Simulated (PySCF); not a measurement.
```xyz
14

F    -1.4680    0.7233    1.6390
C    -2.1600    0.6974    0.5016
F    -3.0602    1.6783    0.4843
C    -1.9581   -0.1617   -0.4981
F    -2.7807   -0.0934   -1.5576
S    -0.7578   -1.4348   -0.6075
C     0.6071   -0.7598    0.3532
C     1.9834   -0.9184   -0.3047
Si    1.4506    0.8778   -0.1281
H     0.5403   -1.0802    1.3850
H     1.9735   -1.3729   -1.2861
H     2.7497   -1.3544    0.3213
H     0.9286    1.5394   -1.3076
H     1.9511    1.6589    0.9832
```

Geometry: GFN2-xTB.

Computed with PBE0/pcSseg-1, SCF density, gas phase, non-relativistic (PySCF).

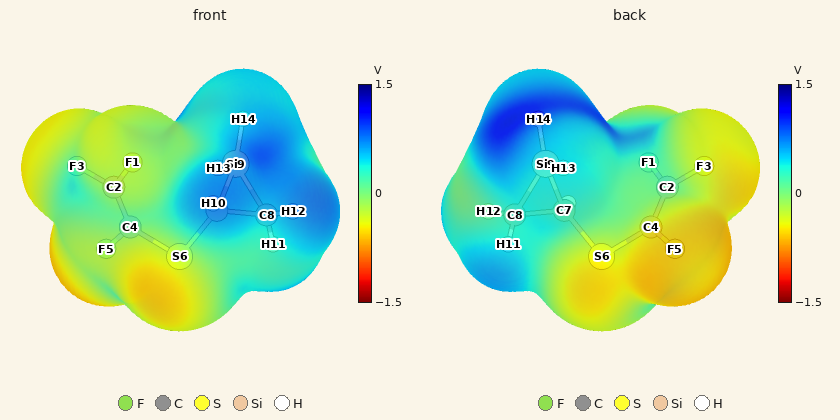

C4H5F3SSi (SMILES FC(F)=C(F)S[C@H]1C[SiH2]1). The electrostatic potential painted on the density surface at 0.001 e/bohr³, seen from the front and from behind; red is negative and blue positive.

**Describe the electrostatic potential map.**

The most negative region (about −0.7 V) lies over F5 and S6, the most positive (about +1.2 V) over Si9.

Run time: the PBE0/pcSseg-1 NMR shielding run behind this (14 atoms in its input) took 65 s of wall time on one thread of Arm Neoverse N1, with a peak memory of 0.84 GiB. The host was shared with other jobs, which can slow a run.
